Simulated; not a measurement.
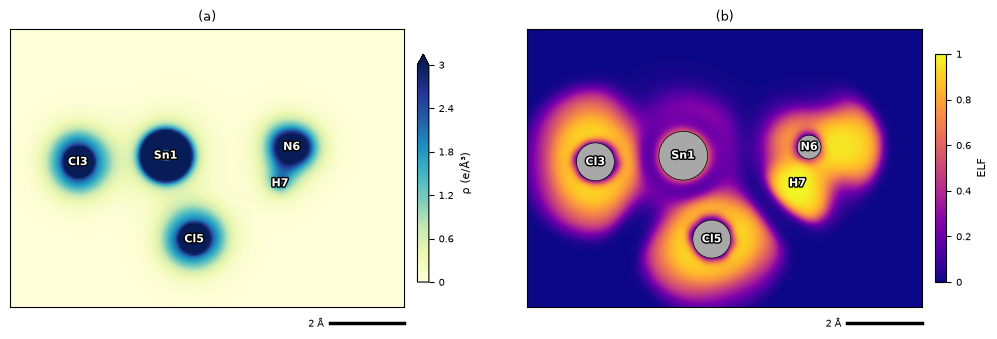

Figure. Cl3HSn···NH3. (a) electron density; (b) electron localisation function on the plane of atoms Cl3, Sn1 and Cl5. Grey discs cover the atomic cores in the ELF map.

Core potentials replace the inner electrons of Sn.

Theory: RKS PBE/def2-SVP.

```yaml
atoms:
  - { symbol: Sn, position_ang: [0.2351, 0.0160, -0.0235] }
  - { symbol: H, position_ang: [0.4677, -0.1257, 1.6713] }
  - { symbol: Cl, position_ang: [2.3605, 0.0559, -1.0448] }
  - { symbol: Cl, position_ang: [-0.8019, 2.0287, -0.6981] }
  - { symbol: Cl, position_ang: [-0.8790, -1.8183, -1.0113] }
  - { symbol: N, position_ang: [-2.8156, -0.0412, 1.4340] }
  - { symbol: H, position_ang: [-2.6929, -0.8238, 0.7830] }
  - { symbol: H, position_ang: [-2.6474, 0.8402, 0.9376] }
  - { symbol: H, position_ang: [-2.1546, -0.1318, 2.2110] }
```

Read the bonding off the picture.

- The plane passes through Sn, Cl, N and H nuclei.
- Sn1···N6 (3.38 Å): the density falls to about 0.07 e/Å³ on the way; the ELF dips to about 0.10 between them.
- Sn–Cl (2.36 Å): ρ is about 0.53 e/Å³ halfway; the ELF peaks at about 0.80 in the valence shell of Cl, 0.8 Å from its nucleus, and drops to about 0.15 between the two atoms.
- N–H (1.03 Å): the density is about 2.7 e/Å³ at the midpoint; the ELF climbs to about 1 towards the hydrogen, as it does in any bond to H: an ordinary covalent bond to hydrogen.
- The ELF also peaks beside Cl5, Cl3 and N6, away from the bonds: lone-pair regions.

The PBE/def2-SVP relaxation behind this (9 atoms in its input) took 23 s of wall time on 2 threads of Arm Neoverse V1, with a peak memory of 0.16 GiB. Launch command: `dft run input.yaml --threads 2 --pin off --max-ram 3072MiB --backend cpu --events-out ev --progress --plain --runs-dir out`. The host was shared, and the program was a development build.
